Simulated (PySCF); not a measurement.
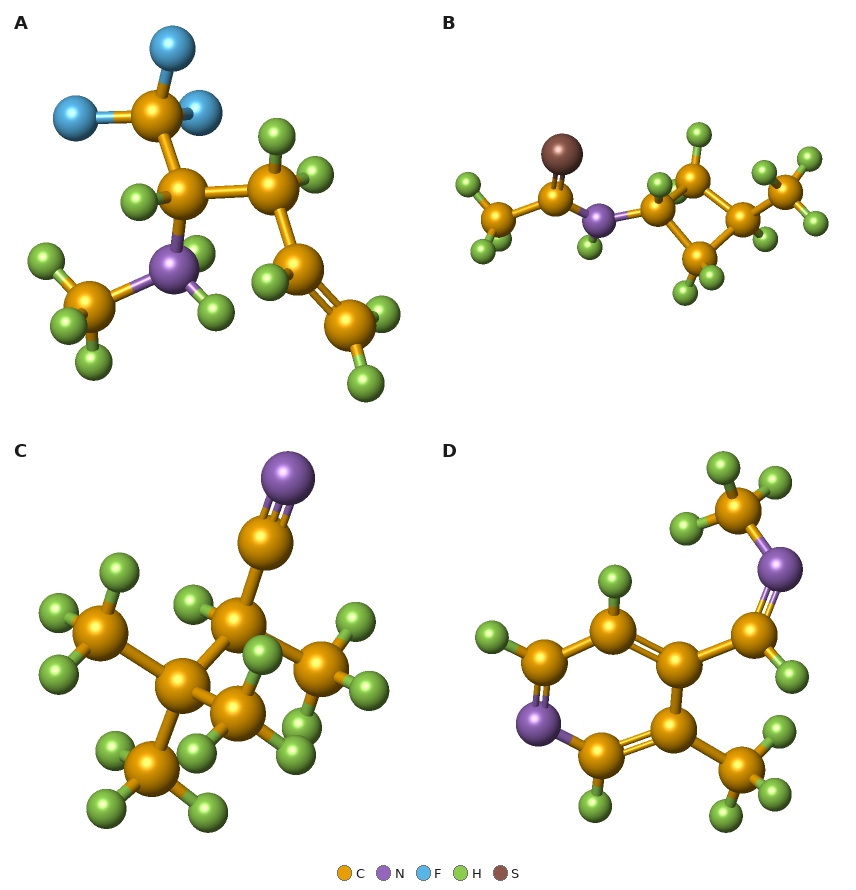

Source: calculation with PySCF.

```xyz
21
charge 0, multiplicity 1
C     1.5816   -0.5136   -0.9331
C     0.7093    0.6741   -0.5185
C     1.5022    1.5962    0.2984
N     2.1386    2.3044    0.9572
C    -0.6286    0.3144    0.1998
C    -0.3591   -0.3949    1.5278
C    -1.4038    1.6084    0.4598
C    -1.4604   -0.5881   -0.7135
H     2.4924   -0.1625   -1.4379
H     1.0399   -1.1672   -1.6294
H     1.8908   -1.1087   -0.0624
H     0.4375    1.2353   -1.4308
H     0.1478   -1.3605    1.3818
H     0.2641    0.2231    2.1925
H    -1.3077   -0.5968    2.0483
H    -1.6229    2.1377   -0.4814
H    -2.3632    1.3881    0.9519
H    -0.8394    2.2929    1.1109
H    -2.4511   -0.7624   -0.2671
H    -1.6161   -0.1261   -1.7016
H    -0.9925   -1.5717   -0.8648
```

### Which panel shows the molecule in this file?

C. The file holds C7H13N, `C[C@H](C#N)C(C)(C)C`.

Time and hardware: 4 timed runs behind this (inputs of 20 to 22 atoms) needed 2.5 to 10 min of wall time each, on one thread (processor not recorded).
